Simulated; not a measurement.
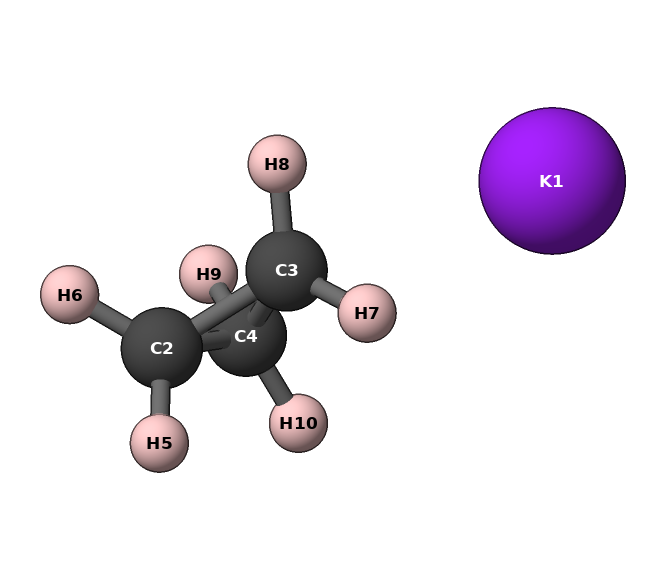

The questions are on Mulliken charges. State: charge +1, singlet. Computed geometry: PBE0-D4/def2-TZVP optimisation. Level of theory: RKS PBE0-D4/def2-TZVP.

Which atom carries the highest charge (most positive or least negative)?

Answer. K1 (0.97 e).

And the lowest?

Answer. C3, C4 (−0.33 e).

Give the Mulliken charges atom by atom.

```csv
atom,value (e)
K1,0.97
C2,−0.22
C3,−0.33
C4,−0.33
H5,0.16
H6,0.16
H7,0.15
H8,0.15
H9,0.15
H10,0.15
```

Mulliken values depend strongly on the basis set and can even reverse the polarity of a bond.

Cost: the PBE0-D4/def2-TZVP vibrational analysis behind this (10 atoms in its input) needed 77 s of wall time on 4 threads of Intel Xeon Platinum 8488C. The host was shared, and the program was a development build.
